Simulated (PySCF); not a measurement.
Run report: SiH$_{4}$S, frequency calculation

System: SiH$_{4}$S.
Method: RKS PBE0-D4/def2-TZVP, density fitting (PySCF 2.14.0).

The geometry is the reactant side of a reaction. The reaction was set up to form H2–H4 and to break Si1–H2 and S3–H4 (atoms counted from 1 in the order of the input); sticks are drawn by distance alone. The geometry comes from this level: PBE0-D4/def2-TZVP.

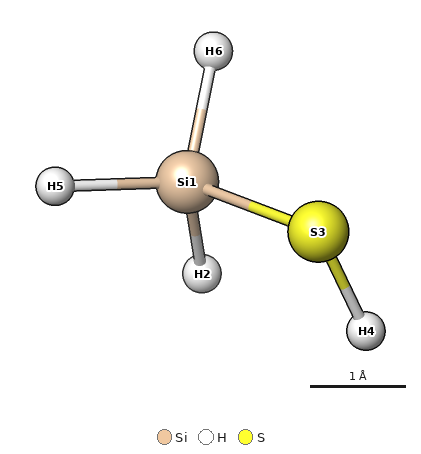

Figure 1. The structure as given in the input (ball-and-stick view, seen at a tilt; atoms are numbered from 1 in the order of the input).

**Key numbers**

| quantity | value |
| --- | --- |
| outcome | converged |
| total energy | −18772.1273 eV |
| hardware | 4 threads of Oxide Virtual Turin-like, 27 GiB of memory available, shared host |
| wall time | 37 s (CPU time 2.2 min) |
| peak memory | 1.3 GiB |

**Input file**
```python
import json, numpy as np
from pyscf import gto, scf, dft, mp, cc
EV, BOHR = 27.211386245988, 0.529177210903
mol = gto.M(atom="""
Si -0.151846 0.430318 0.272218
H -1.318965 0.394915 -0.643158
S 1.148575 -1.205732 -0.213876
H 0.368644 -1.645020 -1.212741
H -0.612596 0.314876 1.678161
H 0.568449 1.718792 0.118279
""", basis="def2-tzvp", charge=0, spin=0, max_memory=7225, verbose=0)
def mean_field(mol, dm=None):
    mf = dft.RKS(mol, xc="pbe0").density_fit()
    mf.conv_tol = 1e-9; mf.grids.level = 4
    mf.kernel(dm0=dm)
    if not mf.converged: mf = mf.newton().run(mf.mo_coeff, mf.mo_occ)
    assert mf.converged
    return mf
def d4(mol):
    from pyscf.dispersion.dftd4 import DFTD4Dispersion
    real = gto.M(atom=[(mol.atom_pure_symbol(i), mol.atom_coord(i)) for i in range(6)], unit='B', charge=mol.charge, spin=None, basis='def2-svp', verbose=0)
    r = DFTD4Dispersion(real, xc="pbe0", atm=True).get_dispersion(grad=True); return r["energy"], r["gradient"]
def energy_and_gradient(mol, dm=None):
    mf = mean_field(mol, dm); e, g = d4(mol)
    return mf, (mf.e_tot + e) * EV, (mf.nuc_grad_method().kernel()[:6] + g) * EV / BOHR
out = {}
from pyscf.hessian import thermo
mf = mean_field(mol); n = mol.natm; h = mf.Hessian().kernel(); x0 = mol.atom_coords()
for i in range(n):
    for a in range(3):
        g = []
        for s in (1, -1):
            x = x0.copy(); x[i, a] += s * 0.005; g.append(d4(mol.set_geom_(x, unit='B', inplace=False))[1])
        h[i, :, a, :] += (g[0] - g[1]) / 0.01
for i in range(n): h[i, i] -= h[i].sum(0)  # translational sum rule: the analytic Hessian lacks the grid's response
w = thermo.harmonic_analysis(mol, h, imaginary_freq=False)['freq_wavenumber']; r = w[w > 0] * 1.239842e-4; T = [298.15, 498.15, 698.15, 898.15]
print("Vibrations: " + " ".join(f"{a:.2f}" for a in w) + f" cm⁻¹, zero-point energy {r.sum() / 2:.6f} eV")
A = [r.sum() / 2 + 8.617333e-5 * t * np.log(1 - np.exp(-r / 8.617333e-5 / t)).sum() for t in T]
out.update(energy=(mf.e_tot + d4(mol)[0]) * EV, converged=True, hessian=(h.transpose(0, 2, 1, 3).reshape(3 * n, -1) * EV / BOHR**2).round(5).tolist(), temperatures=T, free_energy=A)
out['s2'] = mf.spin_square()[0]; out['nelec'] = mol.nelec
print(f"Total energy {out['energy']:.6f} eV, <S^2> {out['s2']:.4f}")
json.dump(out, open("out.json", "w"), default=float)
```

Launched with:
```bash
OMP_NUM_THREADS=4 python run.py
```

**Output**
```
Vibrations: -190.67 516.12 579.79 636.63 781.23 928.57 930.49 963.16 2230.93 2235.77 2243.87 2729.32 cm⁻¹, zero-point energy 0.915989 eV
Total energy -18772.127272 eV, <S^2> 0.0000
```

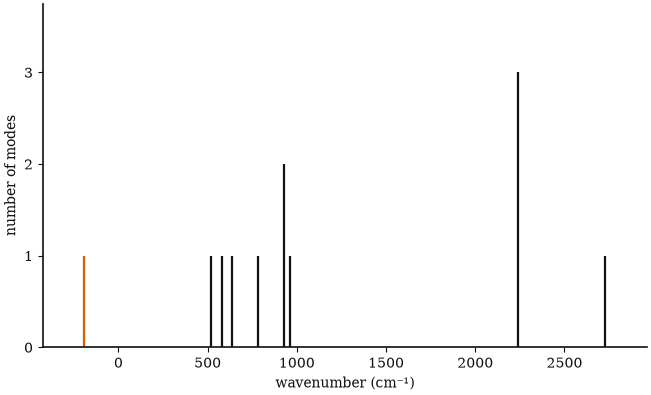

Figure 2. Harmonic vibrational wavenumbers from the force constants; neighbouring modes closer than 13 cm⁻¹ are counted in one stick, and imaginary ones are drawn at negative wavenumbers. 12 modes from 191i to 2729 cm⁻¹, 1 imaginary beyond 8i (191i cm⁻¹): not a clean minimum; so soft a mode can be a shallow saddle, an incomplete relaxation or noise of the force constants.
